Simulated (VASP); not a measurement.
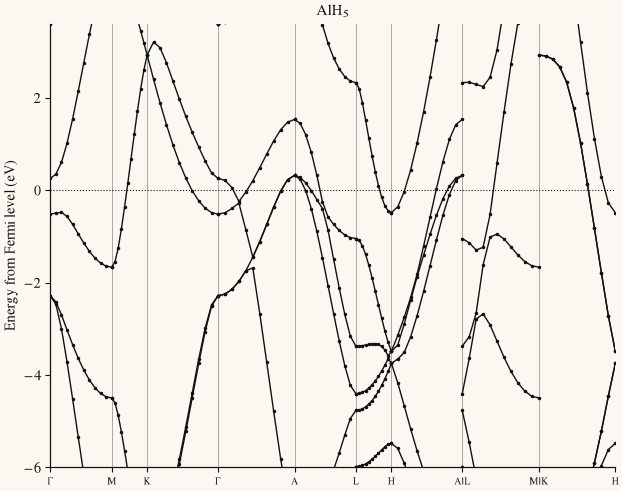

Band structure. Energies are counted from the Fermi level.

Question: Which Bravais lattice do the labels of the path belong to?

Answer: A hexagonal (primitive) lattice: the path Γ–M–K–Γ–A–L–H–A|L–M|K–H runs through the special points of its Brillouin zone.

The material is AlH₅, space group P-62m, 6 atoms in the cell; a = 3.765 Å, c = 2.615 Å (hexagonal axes).

Level of theory: PBEsol+rVV10, VASP PAW PBE potentials, release 64 (Al_GW, H_GW), no spin polarisation, no spin-orbit coupling, 4×4×5 k mesh, 550 eV cutoff, Gaussian smearing of 0.1 eV; code VASP 6.6.1.

Question: Does this material conduct, going by its bands?

Answer: A metal: bands cross the Fermi level along this path.

The k mesh is coarse (spacing up to 0.48 Å⁻¹), so the values aren't converged. The PAW data sets were made with another functional. The cell was built by a generator and needn't be a form met in nature. Bands are joined in order of energy, so crossings between the computed points show as kinks or gaps.

The VASP run behind this (6 atoms in its input) took 60 s of wall time on one MPI rank of AMD EPYC 7R13 (Zen 3). Launch command: `mpirun -np 1 vasp_std > vasp.out`. The host was shared with other jobs, which can slow a run.
